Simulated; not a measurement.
**CFSi$_{2}$ (SMILES FC1=[Si]=[Si]1) (doublet): density, localisation and related maps**

```xyz
4

C     0.9746   -0.0390    0.6408
F     1.2481   -1.0897    1.4160
Si    0.4422   -0.0668   -1.1551
Si    0.8436    1.6932    0.4400
```

Geometry: B3LYP/6-31G*.

Level of theory: isolated molecule in a Gaussian basis; Kohn-Sham density functional theory, functional PBE0.

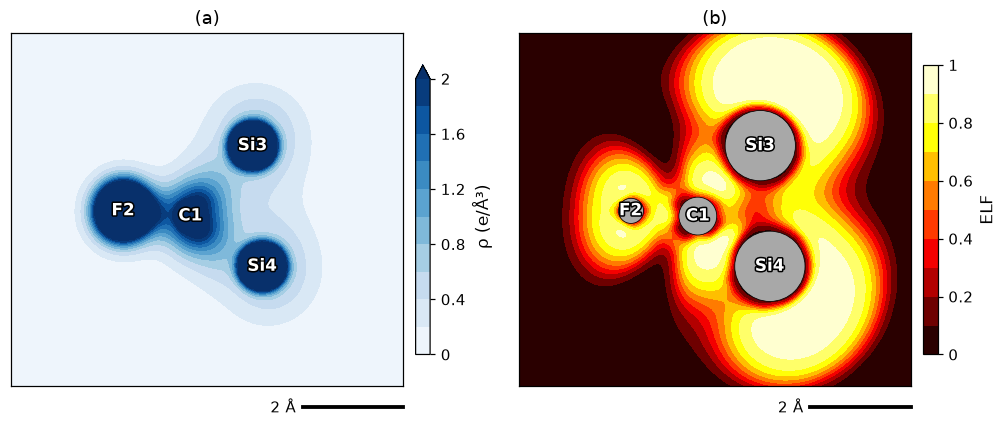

Figure 1. (a) total electron density; (b) ELF on the molecular plane. Grey discs cover the atomic cores in the ELF map.

Read the bonding off the picture.

The plane passes through C, F and Si nuclei. C–F (1.33 Å): ρ at the midpoint is about 2.3 e/Å³; the ELF peaks at about 0.85 between the atoms; a polar covalent bond. C–Si (1.75 Å): ρ at the midpoint is about 1 e/Å³; the ELF peaks at about 0.90 between the atoms (localised, covalent bonding). Si–Si (2.41 Å): the density is about 0.43 e/Å³ at the midpoint; the ELF is about 0.50 at the midpoint. C–Si (1.87 Å): ρ at the midpoint is about 0.89 e/Å³; the ELF peaks at about 0.90 between the atoms, as expected for a shared electron pair. The ELF also peaks beside Si4, F2 and Si3, away from the bonds: non-bonding electrons, paired or unpaired.

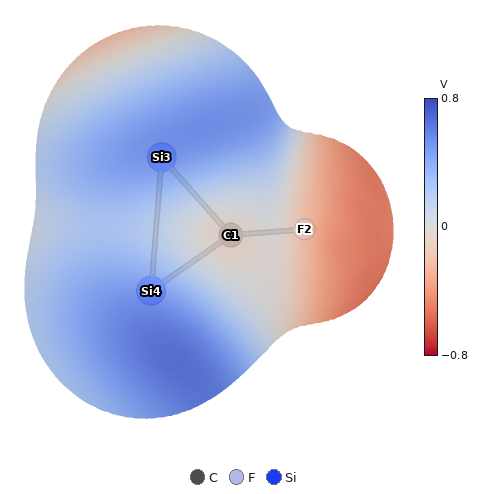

Figure 2. The molecular electrostatic potential painted on the density surface at 0.001 e/bohr³, seen across its widest extent; the colour scale runs from red (negative) to blue (positive).

Which sites attract a positive test charge, and which a negative one?

A positive charge is drawn to the negative regions and a negative charge to the positive ones. The most negative region (about −0.5 V) lies over F2, the most positive (about +0.7 V) over Si4.

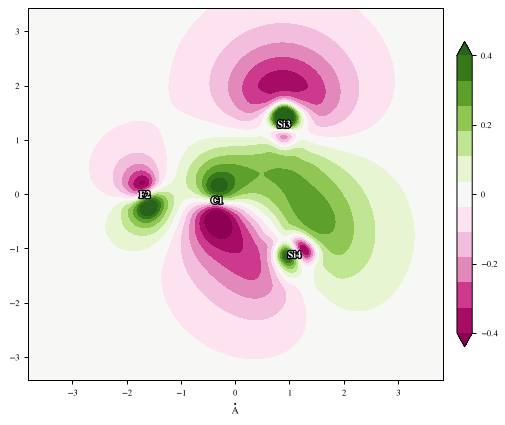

Figure 3. The HOMO−1 (α) on the molecular plane (values in Å⁻³ᐟ²; the overall sign is arbitrary).

What is the character of this orbital?

By Hirshfeld shares it lies mainly on Si3 (about 50 %), Si4 (about 25 %) and C1 (about 20 %); it is symmetric in the molecular plane (an in-plane orbital: σ, lone-pair or in-plane π type). Its energy is −6.89 eV.

Cost: the run behind this (4 atoms in its input) took 37 s of wall time on one thread of AMD EPYC (Zen 3). The command was `dft run input.yaml --threads 1 --pin off --max-ram 2610MiB --events-out events.jsonl --progress --plain --runs-dir runs`. The host was shared with other jobs. The program was a development build.
